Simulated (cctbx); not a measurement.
# What bonding does to the structure factors of MgB₂

MgB₂ in the hexagonal space group P6/mmm, with a = 3.086 Å and c = 3.521 Å. Static structure factors of the conventional cell, from a density by PBE in GPAW (a 700 eV cutoff and 15 × 15 × 11 k-points), are set against those of free spherical atoms at the same places. The right panel gives the relative changes of the structure factors for X-rays and for electrons, without the weakest reflections.

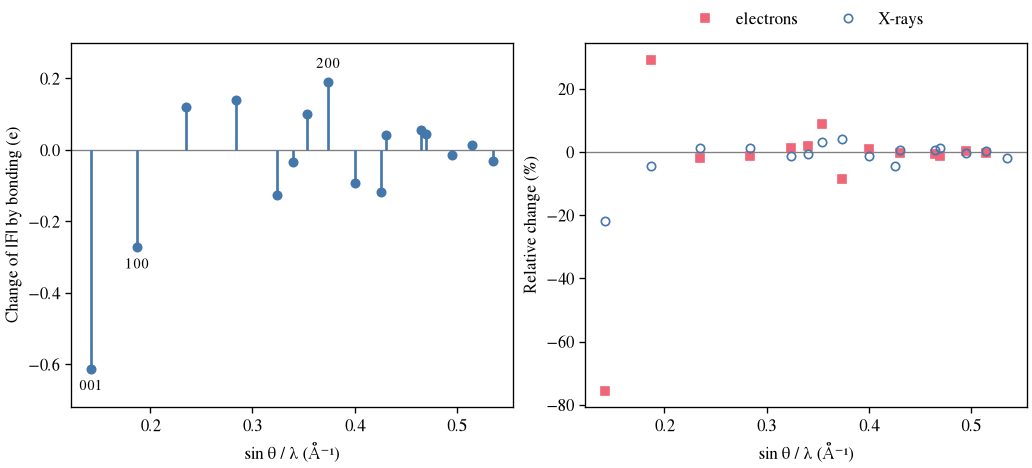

Among the reflections shown the largest change is on 001: |F| goes from 2.81 to 2.20 e, a change of −21.8 %. Past 0.32 Å⁻¹ no reflection shown changes by more than 0.20 e. The outer electrons, which bonding moves, are spread out in space, so they scatter to low angles; the compact cores rule the rest. Electrons feel the nuclei and the electrons together, and at low angles the two nearly cancel, so the same change of density weighs more: for electrons the structure factor of 001 changes by −75.5 %, for X-rays by −21.8 %.

| reflection | d (Å) | free atoms (e) | crystal (e) | change (e) |
| --- | --- | --- | --- | --- |
| 001 | 3.521 | 2.81 | 2.20 | −0.612 |
| 100 | 2.673 | 6.07 | 5.80 | −0.272 |
| 101 | 2.129 | 10.64 | 10.76 | 0.120 |
| 002 | 1.760 | 11.75 | 11.89 | 0.141 |
| 110 | 1.543 | 10.89 | 10.76 | −0.126 |
| 102 | 1.470 | 5.08 | 5.05 | −0.035 |
| 111 | 1.413 | 3.16 | 3.26 | 0.100 |
| 200 | 1.336 | 4.75 | 4.94 | 0.191 |

Values given without a source come from calculations.

Wall times in the study that this comes from, which may hold more runs than are used here (MgB2), on shared hosts:

| program | run | level | atoms | k-mesh | cutoff | hardware | wall time |
| --- | --- | --- | --- | --- | --- | --- | --- |
| GPAW | SCF and density | PBE | 3 | 15×15×11 | 700 eV | 4 MPI ranks of Arm Neoverse N1 | 21 s |
| cctbx | structure factors | – | – | – | – | 1 thread of Arm Neoverse N1 | 0.67 s |

Each time is that of one step. Some steps read the files of earlier runs, which need not all be listed here.
